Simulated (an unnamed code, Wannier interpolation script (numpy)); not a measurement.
# Spin Hall response of 1T MoTe2 monolayer

How well does 1T MoTe2 monolayer turn a charge current into a spin current?

Method: PBE, plane waves, spinors with spin–orbit coupling; Wannier interpolation on the unnamed code's states.

## (1) The starting structure

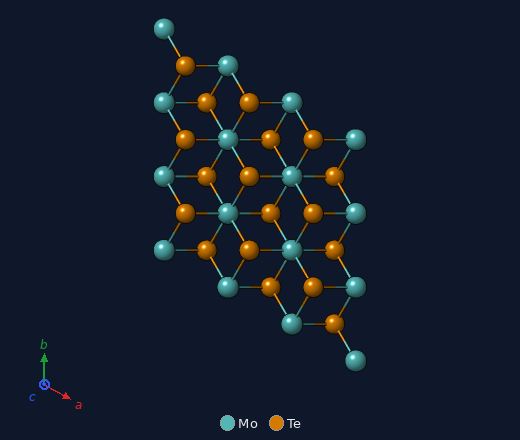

Start, viewed from above; molybdenum teal, tellurium orange. 3×3×1 cells are drawn. Some periodic images of atoms are drawn too.

The cell holds 3 atoms: 1 Mo and 2 Te. Its edges and angles: a = 4.006 Å, b = 4.006 Å, c = 16.370 Å, α = 90.0°, β = 90.0°, γ = 120.0°. own sheet built from covalent radii, 13 A of vacuum; start for a relaxation. Vacuum lies along c.

Structure file:

```cif
data_structure
_symmetry_space_group_name_H-M 'P 1'
_symmetry_Int_Tables_number 1
_cell_length_a 4.0062
_cell_length_b 4.0062
_cell_length_c 16.3700
_cell_angle_alpha 90.000
_cell_angle_beta 90.000
_cell_angle_gamma 120.000
_cell_volume 227.54
loop_
_atom_site_label
_atom_site_type_symbol
_atom_site_fract_x
_atom_site_fract_y
_atom_site_fract_z
_atom_site_occupancy
Mo1 Mo 0.00000 0.00000 0.50000 1
Te2 Te 0.33333 0.66667 0.60292 1
Te3 Te 0.66667 0.33333 0.39708 1
```

 

## (2) Coarse relaxation

The built sheet is only a guess, so atoms and in-plane cell are relaxed first, cheaply: no spin–orbit coupling and a coarse mesh. The height of the cell is held.

File input.yaml:

```yaml
crystal:
  lattice:
    - [4.00624, 0.0, 0.0]
    - [-2.00312, 3.469506, 0.0]
    - [0.0, 0.0, 16.37]
  atoms:
    - { symbol: Mo, position: [0.0, 0.0, 0.5] }
    - { symbol: Te, position: [0.33333333, 0.66666667, 0.60292391] }
    - { symbol: Te, position: [0.66666667, 0.33333333, 0.39707609] }
kpoints:
  mp_grid: { grid: [5, 5, 1] }
scf:
  occupations: { method: fermi_dirac, width: 0.05 }
  max_iter: 100
hamiltonian:
  xc: pbe
relax:
  adjacent_minimum: "off"
  f_tol: 0.05
  max_steps: 40
  cell: { fix: [c, alpha, beta] }
```

Launch:

```sh
$ dft run input.yaml --threads 4 --pin off --max-ram 10240MiB --backend cpu --events-out ev --progress --plain --runs-dir out
```

Numbers of over 12 decimals in the logs are rounded to 6 here.

What it wrote:

```text
Engine: dft, aarch64-unknown-linux-gnu
Pseudopotentials: kind: paw
Pseudopotential: Mo, paw, valence charge 14, recommended cutoff 420 eV (normal), Mo.paw
Pseudopotential: Te, paw, valence charge 16, recommended cutoff 420 eV (normal), Te.paw
Functional definition: PBE
  parameter kappa = 0.804
  parameter beta = 0.066725
  exchange = pbe_x(kappa = kappa, mu = beta*pi^2/3)
[...]
F+E_penalty+E_count = -18916.23617551 eV   max|allowed force component| = 4.935e-3 eV/Å   (the final SCF, on the basis selected at the relaxed cell)
  cell:  # Å, volume = 175.4942 Å³
    - [3.518372, 0, 0]
    - [-1.759186, 3.047000, 0]
    - [0, 0, 16.37]
  atoms:
    - { symbol: Mo, position: [0, 0, 0.500000] }
    - { symbol: Te, position: [0.333333, 0.666667, 0.612905] }
    - { symbol: Te, position: [0.666667, 0.333333, 0.387095] }
[key lines of the parts left out:]
SCF converged after 7 iterations
Free energy (F): -18916.236176 eV
Fermi energy:    3.011264 eV
P = ⅓ Tr σ = 0.0033 GPa (0.033 kbar)
```

Wall time 3.4 s (4 threads of Arm Neoverse V2, shared host); peak memory 0.45 GiB.

Relaxation path:

```tsv
step	energy less that of the first step (eV)	largest force component (eV/Å)	pressure (GPa)	volume (Å³)
1	0.0000	0.6203	-3.36	227.54
2	-0.3998	0.8588	-0.16	205.90
3	-0.7390	0.0268	-0.88	185.30
4	-0.7466	0.0182	0.93	167.43
5	-0.7804	0.0160	-0.05	175.68
6	-0.7805	0.0042	0.01	175.49
7*	-0.7781	0.0049	0.00	175.49
```

Relaxation steps marked * repeat the geometry before them on a plane-wave basis chosen anew for their cell, so energy and pressure can jump there.

Forces are held to the 12 operations that the run works with; a distortion that breaks them can't arise in this run.

```tsv
cell as run	before	after	change
a (Å)	4.006	3.518	-12.2 %
b (Å)	4.006	3.518	-12.2 %
```

The atoms that moved most (Å, along periodic axes as changes of fractional coordinates times the final cell, across vacuum about the mean position):

```tsv
atom	dx	dy	dz	length
Te2	0.000	0.000	0.163	0.163
Te3	0.000	0.000	-0.163	0.163
```

Final coordinates:

```xyz
3
Lattice="3.5184 0.0000 0.0000 -1.7592 3.0470 0.0000 0.0000 0.0000 16.3700" Properties=species:S:1:pos:R:3
Mo    0.0000    0.0000    8.1850
Te    0.0000    2.0313   10.0333
Te    1.7592    1.0157    6.3367
```

## (3) Relaxation

A finer mesh and a tighter force limit carry the relaxation on; a new start also renews the basis for the changed cell.

File input.yaml:

```yaml
crystal:
  lattice:
    - [3.5183721067, 0.0, 0.0]
    - [-1.7591860533, 3.0469996243, 0.0]
    - [0.0, 0.0, 16.37]
  atoms:
    - { symbol: Mo, position: [0.0, 0.0, 0.5] }
    - { symbol: Te, position: [0.3333333333, 0.6666666667, 0.6129052858] }
    - { symbol: Te, position: [0.6666666667, 0.3333333333, 0.3870947142] }
kpoints:
  mp_grid: { grid: [8, 8, 1] }
scf:
  occupations: { method: fermi_dirac, width: 0.05 }
  max_iter: 100
hamiltonian:
  xc: pbe
relax:
  adjacent_minimum: "off"
  f_tol: 0.01
  max_steps: 60
  cell: { fix: [c, alpha, beta] }
```

What it wrote:

```text
[...]
Crystal: 3 atoms, lattice volume = 175.494 Å³
Basis set: ecut = 420 eV, 3421 PW (Γ), exchange–correlation on 48×48×240 points (8 copies of the dense FFT grid, shifted against one another)
Bands: 28, of which v1, the nominal top of the filled ones, is band 23 counted from 1 (22 counted from 0)
Symmetry: 12 space group operations
[...]
k-points: 10 of 64
[...]
-0.000000       0.000000      -0.009665
  P = ⅓ Tr σ = -0.0175 GPa (-0.175 kbar)
--- Relaxed structure (3 steps of the walk, 2 accepted, 1 SCFs on fresh bases) ---
[...]
cell:  # Å, volume = 174.0557 Å³
    - [3.503922, -2.874884441204821e-11, 0]
    - [-1.751961, 3.034485, 0]
    - [0, 0, 16.37]
  atoms:
    - { symbol: Mo, position: [0, 0, 0.500000] }
    - { symbol: Te, position: [0.333333, 0.666667, 0.613844] }
    - { symbol: Te, position: [0.666667, 0.333333, 0.386156] }
[key lines of the parts left out:]
SCF converged after 4 iterations
Free energy (F): -18916.210388 eV
Fermi energy:    3.186658 eV
```

Wall time 2.3 s (4 threads); peak memory 0.43 GiB; 8 s of CPU time.

Relaxation path:

```tsv
step	energy less that of the first step (eV)	largest force component (eV/Å)	pressure (GPa)	volume (Å³)
1	0.0000	0.0904	0.06	175.49
2	0.0014	0.1874	-0.37	173.49
3	-0.0018	0.0028	-0.02	174.06
4*	-0.0017	0.0028	-0.02	174.06
```

Relaxation steps marked * repeat the geometry before them on a plane-wave basis chosen anew for their cell, so energy and pressure can jump there. Relaxation step 2 was tried and not accepted.

Forces are held to the 12 operations that the run works with; a distortion that breaks them can't arise in this run.

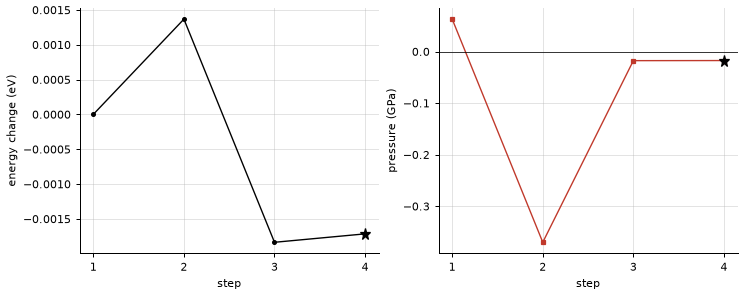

Energy and pressure along the relaxation. Stars mark steps on a basis chosen anew.

```tsv
cell as run	before	after	change
a (Å)	3.518	3.504	-0.4 %
b (Å)	3.518	3.504	-0.4 %
```

The atoms that moved most (Å, along periodic axes as changes of fractional coordinates times the final cell, across vacuum about the mean position):

```tsv
atom	dx	dy	dz	length
Te2	0.000	0.000	0.015	0.015
Te3	0.000	0.000	-0.015	0.015
```

Final coordinates:

```xyz
3
Lattice="3.5039 0.0000 0.0000 -1.7520 3.0345 0.0000 0.0000 0.0000 16.3700" Properties=species:S:1:pos:R:3
Mo    0.0000    0.0000    8.1850
Te    0.0000    2.0230   10.0486
Te    1.7520    1.0115    6.3214
```

## (4) The state with spin–orbit coupling

A spin Hall current needs spin–orbit coupling here, so the states are spinors from the start. The run fixes the density and the energy scale for the windows of the Wannier step. A path through the zone is solved too, as a test for the model.

File input.yaml:

```yaml
crystal:
  lattice:
    - [3.5039219175, 0.0, 0.0]
    - [-1.7519609587, 3.0344853935, 0.0]
    - [0.0, 0.0, 16.37]
  atoms:
    - { symbol: Mo, position: [0.0, 0.0, 0.5] }
    - { symbol: Te, position: [0.3333333333, 0.6666666667, 0.6138436512] }
    - { symbol: Te, position: [0.6666666667, 0.3333333333, 0.3861563488] }
kpoints:
  mp_grid: { grid: [7, 7, 1] }
  band_path:
    path:
      - [0.0, 0.0, 0.0]
      - [0.5, 0.0, 0.0]
      - [0.3333333333, 0.3333333333, 0.0]
      - [0.0, 0.0, 0.0]
    npoints: 15
scf:
  occupations: { method: fermi_dirac, width: 0.05 }
  n_extra_bands: 12
  max_iter: 120
hamiltonian:
  xc: pbe
magnetization:
  noncollinear: true
  spin_orbit: true
output:
  write_bands: true
  eigenvalues: true
checkpoint:
  write: ck
```

What it wrote:

```text
[...]
non-collinear run that drives no moment, with spin-orbit: no starting moment large enough to seed its density (crystal.atoms[].spin), no starting occupations that ask for one, no magnetisation constraint and no magnetic field, so the semilocal B_xc is pinned to zero
Crystal: 3 atoms, lattice volume = 174.056 Å³
Basis set: ecut = 420 eV, 3373 PW (Γ)
Bands: 58, of which v1, the nominal top of the filled ones, is band 46 counted from 1 (45 counted from 0)
Symmetry: 12 space group operations + 12 with time reversal
[...]
k-points: 8 of 49
Projection manifold: j_resolved (fully-relativistic pseudo-atomic orbitals)
[...]
SCF iter   1: F=—  HF=-18923.466752 eV  |F-HF|=—  |Δ(HF+E_count)|=         —  Δρ=3.22e-2  dr2=2.53e0  dr2_m=0.00e0 (ungated)  ethr=3.10e-3  |M|=0.00e0 ∫|m|=0.00e0 μB  |m|>n=0.0e0 m-floor=0.0e0 τ_xc=0.0e0  β_m=1.00  ⟨swp⟩=10.9  Hψ=1307  notcnv=0  defer=2
[...]
spin=Noncollinear: LDOS preconditioning applied to the charge; magnetization (m_x, m_y, m_z) channels mix plain (no charge-response kernel on spin).
SCF iter   2: F=—  HF=-18923.265234 eV  |F-HF|=—  |Δ(HF+E_count)|=   2.02e-1  Δρ=2.88e-2  dr2=2.17e0  dr2_m=0.00e0 (ungated)  ethr=3.10e-3  |M|=0.00e0 ∫|m|=0.00e0 μB  |m|>n=0.0e0 m-floor=0.0e0 τ_xc=0.0e0  β_m=0.79  ⟨swp⟩=3.0  Hψ=519  notcnv=0  defer=30
[...]
SCF iter   8: F=-18922.805024 eV  HF=-18922.805024 eV  |F-HF|=2.11e-8  |Δ(HF+E_count)|=   3.43e-7  Δρ=3.78e-6  dr2=1.96e-8  dr2_m=0.00e0 (ungated)  ethr=2.17e-10  |M|=0.00e0 ∫|m|=0.00e0 μB  |m|>n=0.0e0 m-floor=0.0e0 τ_xc=0.0e0  ⟨swp⟩=13.4  Hψ=883  notcnv=0
SCF 1 converged in 8 iterations: F = -18922.805024 eV  dr2 = 1.96e-8
[...]
NSCF: frozen V_eff on 46 k-points
SCF converged after 8 iterations
Magnetization: |M| = 0.0000 μB,  M = (+0.0000, +0.0000, +0.0000) μB
Absolute magnetization: 0.0000 μB (∫|m|)
  site 0: m = (+0.0000, +0.0000, +0.0000) μB, |m| = 0.0000 μB  (R = 1.13 Å)
  site 1: m = (+0.0000, +0.0000, +0.0000) μB, |m| = 0.0000 μB  (R = 1.13 Å)
  site 2: m = (+0.0000, +0.0000, +0.0000) μB, |m| = 0.0000 μB  (R = 1.13 Å)
Free energy (F): -18922.805024 eV
[...]
Internal energy: -18922.793435 eV  (E = F + TS)
E sigma→0 (E₀):  -18922.799229 eV
Entropy (-TS):   -0.011589 eV (-3.863 meV/atom)
Fermi energy:    3.259922 eV
[...]
--- Band table (eV; the first three rows and the last of 8) ---
  k-point 0: bands = [... 42 lower, 2.4657, 2.4657, 2.4731, 2.4731, 4.2216, 4.2216, 5.0244, 5.0244, ... 8 higher]
  k-point 1: bands = [... 42 lower, 2.0917, 2.0917, 2.2038, 2.2038, 3.8106, 3.8106, 4.6658, 4.6658, ... 8 higher]
  k-point 2: bands = [... 42 lower, 1.6755, 1.6755, 2.2030, 2.2030, 3.6167, 3.6167, 4.2702, 4.2702, ... 8 higher]
  k-point 7: bands = [... 42 lower, 0.2852, 0.2852, 3.1676, 3.1676, 3.3851, 3.3851, 4.0942, 4.0942, ... 8 higher]
```

It took 17 s on 4 threads; peak memory 1 GiB; 64 s of CPU time.

The column dr2 measures how far the density is from self-consistency, as an energy; F and HF (Harris–Foulkes) agree once it is small.

Read from the output:

```yaml
fermi_energy: 3.260 eV
```

The run, held to time reversal, converged; its Fermi energy lies at 3.26 eV on this program's zero.

## (5) Topological invariants

The run restarts from the converged density, follows the filled states over planes of the zone, and reads parities where the symmetry of the state allows it.

input.yaml, the sections that differ from step 4:

```yaml
kpoints:
  mp_grid: { grid: [7, 7, 1] }
checkpoint:
  read: ck
output:
  topological_invariants: true
# crystal, scf, hamiltonian, magnetization: as in step 4
```

What it wrote:

```text
[...]
Crystal: 3 atoms, lattice volume = 174.056 Å³
Basis set: ecut = 420 eV, 3373 PW (Γ)
Bands: 58, of which v1, the nominal top of the filled ones, is band 46 counted from 1 (45 counted from 0)
Symmetry: 12 space group operations + 12 with time reversal
[...]
k-points: 8 of 49
[...]
--- Topological invariants of the lowest 46 bands, as many as the electrons (of this functional, at the state reached) ---
  two sampled axes: the sheet's index is ν = 0
  bands 46 and 47 are separated throughout the plane, as estimated from the states at the SCF's k-points
  smallest direct gap kept (no minimum is searched for): 0.1330 eV, known to 5.3e-4 eV, at k = (0.2411, 0.5179, 0.0000) in reciprocal vectors
  plane       ν
  k3 = 0      0
[key lines of the parts left out:]
Converged-ψ floor refinement (derivative, response, wavefunction or occupation consumer): ⟨swp⟩=7.0  Hψ=1912  notcnv=0
SCF converged after 3 iterations
Magnetization: |M| = 0.0000 μB,  M = (+0.0000, +0.0000, +0.0000) μB
Free energy (F): -18922.805024 eV
Fermi energy:    3.259959 eV
```

The job ended after 23 s (4 threads; peak memory 1.2 GiB).

Planes of the zone:

```tsv
normal	place	result
b3	centre	ν = 0
```

Odd-parity filled bands at the time-reversal-invariant points:

```tsv
k	odd bands
(0.0, 0.0, 0.0)	20
(0.0, 0.5, 0.0)	24
(0.5, 0.0, 0.0)	24
(0.5, 0.5, 0.0)	24
```

The Z₂ index is 0: no edge states are protected by time reversal. But these bands overlap the next ones in energy by 0.06 eV, so the system conducts: the index belongs to the lowest 46 bands, and no quantised response follows.

## (6) The Wannier set

Hall sums need up to millions of k-points, far too many to solve directly. Wannier functions carry the Hamiltonian from a coarse mesh to any point. States in the frozen window are kept exactly on the mesh, and the wide outer window gives the s and p orbitals states to project on.

Trial orbitals: Mo 5s, Mo 4d, Te 5s and Te 5p (28 spinor functions). The windows are counted from the Fermi energy of the run before: outer to 10.4 eV above it, frozen to 3.0 eV.

input.yaml: that of step 5 with these lines changed.

```diff
@@ -23,2 +23,10 @@
 output:
-  topological_invariants: true
+  wannier:
+    kmesh: [5, 5, 1]
+    projections:
+      - { species: Mo, l: s, shell: 5 }
+      - { species: Mo, l: d, shell: 4 }
+      - { species: Te, l: s, shell: 5 }
+      - { species: Te, l: p, shell: 5 }
+    seedname: w
+    disentanglement: { window: [-10.17, 13.65], frozen_window: [-10.17, 6.26] }
```

What it wrote:

```text
[...]
Crystal: 3 atoms, lattice volume = 174.056 Å³
Basis set: ecut = 420 eV, 3373 PW (Γ)
Bands: 58, of which v1, the nominal top of the filled ones, is band 46 counted from 1 (45 counted from 0)
Symmetry: 12 space group operations + 12 with time reversal
[...]
k-points: 8 of 49
Projection manifold: j_resolved (fully-relativistic pseudo-atomic orbitals)
[...]
SCF iter   3: F=-18922.805024 eV  HF=-18922.805024 eV  |F-HF|=4.15e-9  |Δ(HF+E_count)|=   2.75e-9  Δρ=1.26e-6  dr2=5.31e-9  dr2_m=0.00e0 (ungated)  ethr=5.53e-11  |M|=0.00e0 ∫|m|=0.00e0 μB  |m|>n=0.0e0 m-floor=0.0e0 τ_xc=0.0e0  ⟨swp⟩=1.0  Hψ=641  notcnv=0
SCF 1 converged in 3 iterations: F = -18922.805024 eV  dr2 = 5.31e-9
[...]
WARN: eigensolver did not converge (k=2): 2 band(s) unlocked after 20 sweeps at ethr=2.34e-12 eV (storage-precision floor; scheduled 1.00e-12 eV) (lowest unlocked band 56, counted from 0; max residual 3.71e-5 eV among the unlocked bands, 3.71e-5 eV over every band; other slots of this pass that fall short are told together in one closing line; warning suppressed until the next SCF loop or pass starts)
WARN: eigensolver did not converge in 2 slots of this pass, the one above among them; of largest residual over every band (k=4): 4 band(s) unlocked (lowest unlocked band 54, counted from 0; max residual 5.95e-4 eV among the unlocked bands, 5.95e-4 eV over every band); of lowest unlocked band (k=4): band 54
the Wannier pass solved 7 of the 25 points of its mesh, and has the states at the others by symmetry: states obtained by the crystal's operations at points that were solved too leave a residual of 9.03e-13 eV (read by the count's bands and the next), within 1.11e-5 eV
[...]
SCF converged after 3 iterations
Magnetization: |M| = 0.0000 μB,  M = (+0.0000, +0.0000, +0.0000) μB
Absolute magnetization: 0.0000 μB (∫|m|)
  site 0: m = (+0.0000, +0.0000, +0.0000) μB, |m| = 0.0000 μB  (R = 1.13 Å)
  site 1: m = (+0.0000, +0.0000, +0.0000) μB, |m| = 0.0000 μB  (R = 1.13 Å)
  site 2: m = (+0.0000, +0.0000, +0.0000) μB, |m| = 0.0000 μB  (R = 1.13 Å)
Free energy (F): -18922.805024 eV
[...]
Internal energy: -18922.793435 eV  (E = F + TS)
E sigma→0 (E₀):  -18922.799229 eV
Entropy (-TS):   -0.011589 eV (-3.863 meV/atom)
Fermi energy:    3.259959 eV
[...]
--- Band table (eV; the first three rows and the last of 8) ---
  k-point 0: bands = [... 42 lower, 2.4658, 2.4658, 2.4731, 2.4731, 4.2216, 4.2216, 5.0244, 5.0244, ... 8 higher]
  k-point 1: bands = [... 42 lower, 2.0917, 2.0917, 2.2039, 2.2039, 3.8106, 3.8106, 4.6658, 4.6658, ... 8 higher]
  k-point 2: bands = [... 42 lower, 1.6755, 1.6755, 2.2030, 2.2030, 3.6168, 3.6168, 4.2703, 4.2703, ... 8 higher]
  k-point 7: bands = [... 42 lower, 0.2852, 0.2852, 3.1677, 3.1677, 3.3851, 3.3851, 4.0942, 4.0942, ... 8 higher]
```

The job ended after 14 s (4 threads; peak memory 0.9 GiB; 53 s of CPU time).

The run warns that some states missed the solver's threshold; the test on the path below shows whether that reached the model.

The run wrote the overlaps, projections and energies for the next step.

(Part 1 of 2 ends here.)

[Logs and program files are shortened in this print: banners, set-up blocks, solver, clock and traceback lines can be left out without a mark of their own.]

[Logs are printed without paths, hosts, clocks, repeated set-up lines and the standing remarks that a program may print on its own settings, such as how far it seeks lower states.]

[Hosts, paths, dates, database ids (printed as entryN), source tags and the programs' standing remarks are cut or masked in the printed files.]

[Where a cell is said to come from a database of computed structures, the database is the Materials Project.]

[Lattice constants of own cells that a recipe calls measured were typed without a cited source.]
